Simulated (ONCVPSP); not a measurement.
# Sb: generating and testing an ONCV potential

Aim: build the potential from the settings below, then test how well it stands in for the atom: other configurations, scattering, ghost states and the plane-wave cutoff that it needs.

Method: ONCVPSP 4.0.1.1 (patched build), PBEsol, scalar-relativistic.

## (1) The design

The settings as typed:

```
element                 : antimony (Sb, Z = 51)
type                    : optimised norm-conserving Vanderbilt (ONCV)
frozen core             : [Ar] 3d10
valence charge          : 23
reference configuration : 4s2 4p6 4d10 5s2 5p3
partial waves           : 4s+5s: rc 1.25 bohr, ncon 3, nbas 6, qcut 11.9 1/bohr, 2 projectors; 4p+5p: rc 1.35 bohr, ncon 4, nbas 7, qcut 10.7 1/bohr, 2 projectors; 4d: rc 1.05 bohr, ncon 4, nbas 8, qcut 8.2 1/bohr, local
local potential         : the d channel
core correction         : not asked for
```

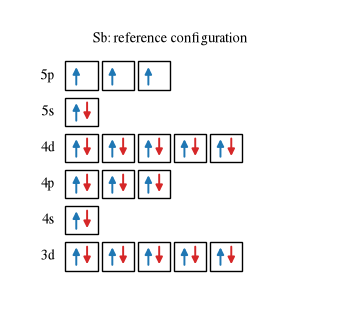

The outer shells as boxes. The arrows follow Hund's rule for the drawing; the calculation itself is spin-unpolarised.

## (2) Generation

Input file Sb.dat:

```
# ATOM AND REFERENCE CONFIGURATION
# atsym  z   nc   nv     iexc    psfile
  Sb 51.00    6    5  -116133      upf
#
#   n    l    f
    1    0    2.00
    2    0    2.00
    2    1    6.00
    3    0    2.00
    3    1    6.00
    3    2   10.00
    4    0    2.00
    4    1    6.00
    4    2   10.00
    5    0    2.00
    5    1    3.00
#
# PSEUDOPOTENTIAL AND OPTIMIZATION
# lmax
    2
#
#   l,   rc,      ep,       ncon, nbas, qcut
    0    1.25    0.00    3    6   11.90
    1    1.35    0.00    4    7   10.70
    2    1.05    0.00    4    8    8.20
#
# LOCAL POTENTIAL
# lloc, lpopt,  rc(5),   dvloc0
    2    5    1.05    0.00
#
# VANDERBILT-KLEINMAN-BYLANDER PROJECTORs
# l, nproj, debl
    0    2    2.90
    1    2    3.90
    2    0    2.50
#
# MODEL CORE CHARGE
# icmod, fcfact, rcfact
    0    0.00    0.00
#
# LOG DERIVATIVE ANALYSIS
# epsh1, epsh2, depsh
   -7.00    5.00    0.04
#
# OUTPUT GRID
# rlmax, drl
    6.00    0.01
#
# TEST CONFIGURATIONS
# ncnf
    4
# nvcnf
#   n    l    f
    5
    4    0    2.00
    4    1    6.00
    4    2   10.00
    5    0    2.00
    5    1    2.00
#
    5
    4    0    2.00
    4    1    6.00
    4    2   10.00
    5    0    2.00
    5    1    1.00
#
    5
    4    0    2.00
    4    1    6.00
    4    2   10.00
    5    0    2.00
    5    1    0.00
#
    5
    4    0    2.00
    4    1    6.00
    4    2   10.00
    5    0    1.00
    5    1    0.00
#
```

Command:

```bash
oncvpsp.x < Sb.dat > Sb.out
```

The output, Sb.out (without the consistency checks and plot data):

```text
ONCVPSP  (Optimized Norm-Conservinng Vanderbilt PSeudopotential)
scalar-relativistic version 4.0.1.1, modified

#   n    l    f        energy (Ha)
    1    0    2.00    -1.1131426E+03
    2    0    2.00    -1.6939684E+02
    2    1    6.00    -1.5210016E+02
    3    0    2.00    -3.3201395E+01
    3    1    6.00    -2.7564070E+01
    3    2   10.00    -1.8956078E+01
    4    0    2.00    -5.4616443E+00
    4    1    6.00    -3.7348052E+00
    4    2   10.00    -1.2292648E+00
    5    0    2.00    -4.7319649E-01
    5    1    3.00    -1.7802957E-01

Reference configufation results
  iterations    25
  all-electron total energy (Ha)   -6.47862820D+03

Begin loop to  construct optimized pseudo wave functions
and semi-local pseudopoentials for all angular momenta

Calculating optimized projector #   1

 for l=   0

    Fraction of norm inside rc  0.944688
    Optimizing pswf for qcut=  11.90 a_B^-1,  ecut=  70.86 Ha
    Residual kinetic energy error=  3.54D-07 Ha

    Energy error per electron        Cutoff
         Ha          eV             Ha
         0.01000     0.27211       35.18
         0.00100     0.02721       43.90
         0.00010     0.00272       50.92
         0.00001     0.00027       56.51

Calculating optimized projector #   2

 for l=   0

    Fraction of norm inside rc  0.072678
    Optimizing pswf for qcut=  11.90 a_B^-1,  ecut=  70.86 Ha
    Residual kinetic energy error=  4.00D-08 Ha

    Energy error per electron        Cutoff
         Ha          eV             Ha
         0.01000     0.27211       30.92
         0.00100     0.02721       41.85
         0.00010     0.00272       50.66
         0.00001     0.00027       57.67

Calculating optimized projector #   1

 for l=   1

    Fraction of norm inside rc  0.937861
    Optimizing pswf for qcut=  10.71 a_B^-1,  ecut=  57.31 Ha
    Residual kinetic energy error=  2.44D-07 Ha

    Energy error per electron        Cutoff
         Ha          eV             Ha
         0.01000     0.27211       20.04
         0.00100     0.02721       24.47
         0.00010     0.00272       36.65
         0.00001     0.00027       46.38

Calculating optimized projector #   2

 for l=   1

    Fraction of norm inside rc  0.042769
    Optimizing pswf for qcut=  10.71 a_B^-1,  ecut=  57.31 Ha
    Residual kinetic energy error=  4.98D-07 Ha

    Energy error per electron        Cutoff
         Ha          eV             Ha
         0.01000     0.27211       15.57
         0.00100     0.02721       20.82
         0.00010     0.00272       36.51
         0.00001     0.00027       47.60

Calculating optimized projector #   1

 for l=   2

    Fraction of norm inside rc  0.585173
    Optimizing pswf for qcut=   8.21 a_B^-1,  ecut=  33.71 Ha
    Residual kinetic energy error=  1.55D-02 Ha

    Energy error per electron        Cutoff
         Ha          eV             Ha
         0.01000     0.27211       35.83
         0.00100     0.02721      156.64
         0.00010     0.00272      209.56
         0.00001     0.00027      264.69

Construct Vanderbilt / Kleinmman-Bylander projectors

B matrix Hermiticity error, ll=   0
   1   2    1.0428E-03

  Orthonormal projector coefficients  2.7232E+01  5.1628E+00

B matrix Hermiticity error, ll=   1
   1   2    5.0148E-04

  Orthonormal projector coefficients  9.1015E+00  3.7711E+00

Pseudoatom total energy -239.896341

Diagnostic tests using Vanderbilt-Kleinman-Bylander pseudopotentials
  1 or more projectors used as specified by nproj input data

   l    rcore       rmatch      e in        delta e   norm test  slope test

   0   1.2561165   1.2942549  -5.4616443   0.0000156   1.0002569   1.0002432
   0   1.2561165   1.2942549  -0.4731965   0.0000208   1.0000904   1.0000649

   1   1.3576995   1.3989222  -3.7348052   0.0000071   1.0002345   1.0002373
   1   1.3576995   1.3989222  -0.1780296   0.0000125   1.0000838   1.0000664

   2   1.0560597   1.0881240  -1.2292648  -0.0000151   1.0000011   1.0000303

 Testing for bound ghosts
   n   l    E NL Schr. Eq   E Basis Diag.   E Cutoff

   1   0       -5.461629       -5.455947     81.60
   2   0       -0.473176       -0.399110     81.60

   2   1       -3.734798       -3.730933    121.74
   3   1       -0.178017       -0.056517    121.74

 Testing for highly-localized positive-energy ghosts
       l    <radius>/rc     E Basis Diag.   E Cutoff

       0        0.466752       35.572011     81.60  WARNING - GHOST(+)

Test configuration 0

   n   l     f        eae           eps        diff
   1   0  2.0000-1113.14261742
   2   0  2.0000 -169.39683979
   2   1  6.0000 -152.10016207
   3   0  2.0000  -33.20139538
   3   1  6.0000  -27.56407027
   3   2 10.0000  -18.95607847
   4   0  2.0000   -5.46164435   -5.46162871    1.56D-05
   4   1  6.0000   -3.73480523   -3.73479808    7.14D-06
   4   2 10.0000   -1.22926478   -1.22927991   -1.51D-05
   5   0  2.0000   -0.47319649   -0.47317565    2.08D-05
   5   1  3.0000   -0.17802957   -0.17801705    1.25D-05

    Total energies and differences
      AE_ref= -6.47862820D+03  AE_tst= -6.47862820D+03  dif=  0.00D+00
      PS_ref= -2.39896341D+02  PS_tst= -2.39896341D+02  dif= -1.42D-13
      PSP excitation error=  1.42D-13

Test configuration 1

   n   l     f        eae           eps        diff
   1   0  2.0000-1113.45979477
   2   0  2.0000 -169.71247864
   2   1  6.0000 -152.41598657
   3   0  2.0000  -33.51649058
   3   1  6.0000  -27.87918025
   3   2 10.0000  -19.27116163
   4   0  2.0000   -5.77575994   -5.77586470   -1.05D-04
   4   1  6.0000   -4.04882075   -4.04890717   -8.64D-05
   4   2 10.0000   -1.54230101   -1.54231507   -1.41D-05
   5   0  2.0000   -0.76106179   -0.76104139    2.04D-05
   5   1  2.0000   -0.44211936   -0.44210426    1.51D-05

    Total energies and differences
      AE_ref= -6.47862820D+03  AE_tst= -6.47832155D+03  dif=  3.07D-01
      PS_ref= -2.39896341D+02  PS_tst= -2.39589626D+02  dif=  3.07D-01
      PSP excitation error= -6.15D-05

Test configuration 2

   n   l     f        eae           eps        diff
   1   0  2.0000-1113.83132742
   2   0  2.0000 -170.08090908
   2   1  6.0000 -152.78477244
   3   0  2.0000  -33.88378005
   3   1  6.0000  -28.24649626
   3   2 10.0000  -19.63843696
   4   0  2.0000   -6.14078855   -6.14114982   -3.61D-04
   4   1  6.0000   -4.41355695   -4.41384524   -2.88D-04
   4   2 10.0000   -1.90490443   -1.90492506   -2.06D-05
   5   0  2.0000   -1.08434701   -1.08434286    4.16D-06
   5   1  1.0000   -0.73967346   -0.73966833    5.13D-06

    Total energies and differences
      AE_ref= -6.47862820D+03  AE_tst= -6.47773311D+03  dif=  8.95D-01
      PS_ref= -2.39896341D+02  PS_tst= -2.39001054D+02  dif=  8.95D-01
      PSP excitation error= -1.98D-04

Test configuration 3

   n   l     f        eae           eps        diff
   1   0  2.0000-1114.24755599
   2   0  2.0000 -170.49223930
   2   1  6.0000 -153.19665073
   3   0  2.0000  -34.29327097
   3   1  6.0000  -28.65602685
   3   2 10.0000  -20.04791359
   4   0  2.0000   -6.54650935   -6.54729010   -7.81D-04
   4   1  6.0000   -4.81873360   -4.81935478   -6.21D-04
   4   2 10.0000   -2.30655735   -2.30660124   -4.39D-05
   5   0  2.0000   -1.43249165   -1.43253071   -3.91D-05

    Total energies and differences
      AE_ref= -6.47862820D+03  AE_tst= -6.47683476D+03  dif=  1.79D+00
      PS_ref= -2.39896341D+02  PS_tst= -2.38102457D+02  dif=  1.79D+00
      PSP excitation error= -4.36D-04

Test configuration 4

   n   l     f        eae           eps        diff
   1   0  2.0000-1114.75316274
   2   0  2.0000 -170.99033661
   2   1  6.0000 -153.69523914
   3   0  2.0000  -34.78981715
   3   1  6.0000  -29.15257463
   3   2 10.0000  -20.54432095
   4   0  2.0000   -7.03709921   -7.03856272   -1.46D-03
   4   1  6.0000   -5.30795403   -5.30909432   -1.14D-03
   4   2 10.0000   -2.78810441   -2.78819828   -9.39D-05
   5   0  1.0000   -1.82900467   -1.82914845   -1.44D-04

    Total energies and differences
      AE_ref= -6.47862820D+03  AE_tst= -6.47520553D+03  dif=  3.42D+00
      PS_ref= -2.39896341D+02  PS_tst= -2.36472819D+02  dif=  3.42D+00
      PSP excitation error= -8.43D-04
```

Run time: 4.6 s. Hardware: 1 thread of Neoverse-N1, shared host.

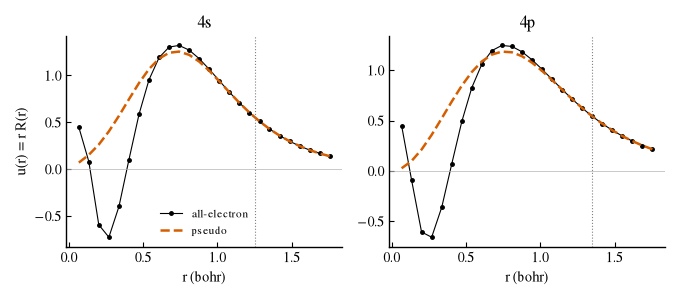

All-electron and pseudo partial waves (4s, 4p), with the matching radii dotted. The curves join 26 sampled radii, too few to resolve the innermost nodes.

## (3) The configuration tests of the same run

The tests as a table, with energies relative to 4s2 4p6 4d10 5s2 5p3.

```csv
valence configuration,charge,ΔE all-electron (eV),error AE − PS (meV)
4s2 4p6 4d10 5s2 5p2,+1,8.344,-1.7
4s2 4p6 4d10 5s2 5p1,+2,24.357,-5.4
4s2 4p6 4d10 5s2 5p0,+3,48.802,-12
4s2 4p6 4d10 5s1 5p0,+4,93.136,-23
```

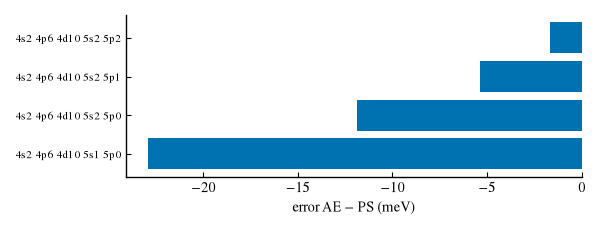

Error of the potential in each test configuration.

## (4) Logarithmic derivatives

Taken from the files of the generation run. The phase is arctan(r·R′/R) of the radial function R, unwrapped, with energies in Ha. A pole is an energy at which the radial function vanishes at the test radius. The pseudo phase is shifted by a multiple of π to meet the all-electron one at the reference energy. Levels narrower than the energy grid can be missing from the poles. The last column is the largest difference on the grid between −0.5 and +0.5 Ha.

```tsv
channel	radius (bohr)	reference (Ha)	poles AE	poles PS	window around the reference with phases within 0.05 rad (Ha)	largest difference near zero (rad)
s	1.27	-0.47	-4.63	-4.63	the whole range	0.000
p	1.37	-0.18	-3.03	-3.03	the whole range	0.000
d	1.07	-1.23	2.68	2.76	the whole range	0.001
```

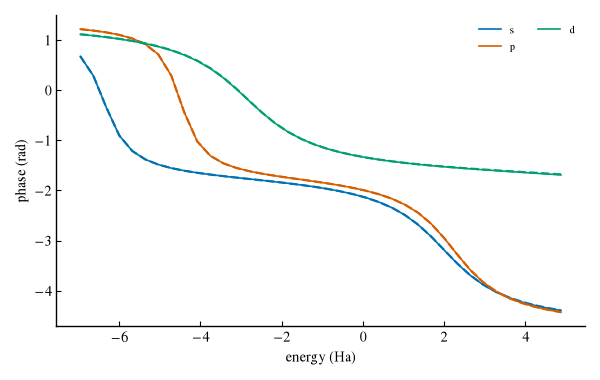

All-electron (solid) and pseudo (dashed) phases against energy.

## (5) Plane-wave cutoff and ghosts

From the same output: the cutoffs (Ha) at which the residual kinetic energy of the hardest occupied pseudo-wave falls to 1 and 0.1 mHa per electron are 157 Ha and 210 Ha.

The program's own ghost test: no bound ghost flagged; GHOST(+) flagged for s at 968.0 eV.

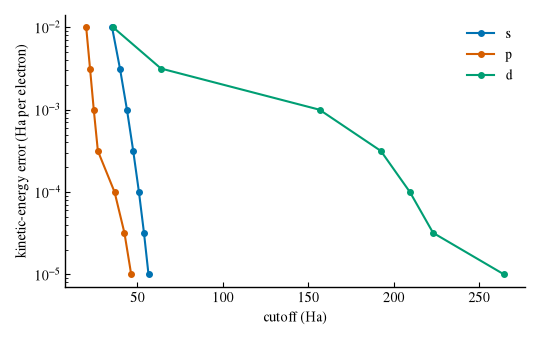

Convergence profile of the first projector's wave in each channel.

## (6) Results

```
                                                quantity                              value
  cutoffs for 1 and 0.1 mHa per electron, occupied waves                  157 Ha and 210 Ha
                                            bound ghosts                         none found
                                          GHOST(+) flags                        s at 968 eV
                            largest test error (AE − PS)  -23 meV, for 4s2 4p6 4d10 5s1 5p0
largest phase difference near zero energy, channels read                          0.001 rad
```

What this shows: By total energies transferability is good: the largest error is 23 meV on 93.1 eV, for 4s2 4p6 4d10 5s1 5p0. It counts as very hard, with 157 Ha needed at the looser tolerance. At the looser tolerance the 4d wave is the slowest; 4s needs 44 Ha. It is free of bound ghosts as far as tested. Near zero energy the phases of the channels with partial waves agree within 0.001 rad. The program also flags highly localised states, GHOST(+) (s). All of this concerns the isolated atom, not yet a solid.
